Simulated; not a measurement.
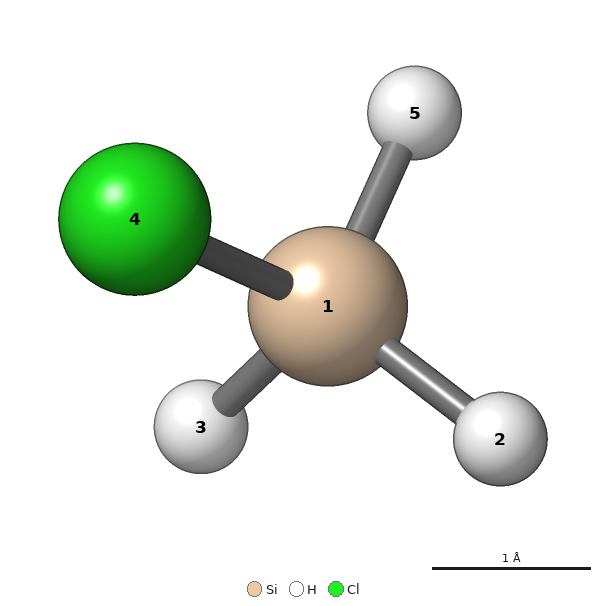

The atoms are numbered. The geometry was computed by an optimisation with PBE0-D4/def2-TZVP.

Give the bond lengths.

| bond | length (Å) |
| --- | --- |
| Si1–H2 | 1.481 |
| Si1–H3 | 1.481 |
| Si1–Cl4 | 2.054 |
| Si1–H5 | 1.481 |

Time and hardware: the PBE0-D4/def2-TZVP relaxation behind this (5 atoms in its input) took 2.8 s of wall time on 4 threads of Intel Xeon at 2.7 GHz. The host was shared with other jobs. The program was a development build.
